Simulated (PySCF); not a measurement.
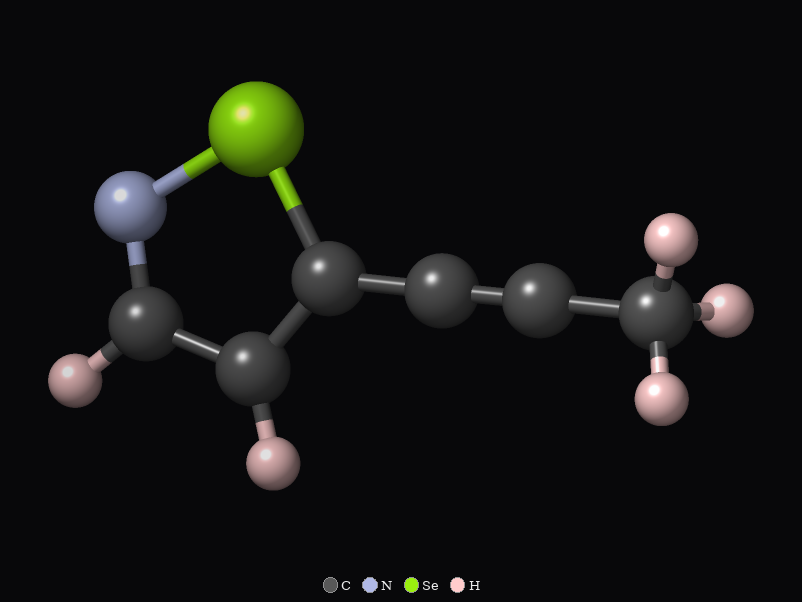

The geometry was computed by an optimisation with GFN2-xTB. No frequency run is at hand to confirm it as a minimum. Method: PBE0/pcSseg-1, gas phase (PySCF 2.14.0).

Computed properties:

The species is C6H5NSe (`CC#Cc1ccn[se]1`).
- dipole moment: 3.33 D
- HOMO energy (Kohn–Sham orbital): −6.89 eV
- LUMO energy (Kohn–Sham orbital): −1.61 eV
- HOMO–LUMO gap: 5.27 eV

The geometry is semi-empirical. Around Se such bond lengths and angles can be off by a tenth of an ångström or more and by several degrees, and values that hang on the shape move with them.

Time and hardware: the PBE0/pcSseg-1 NMR shielding run behind this (13 atoms in its input) took 28 s (wall time) on one thread (processor not recorded).
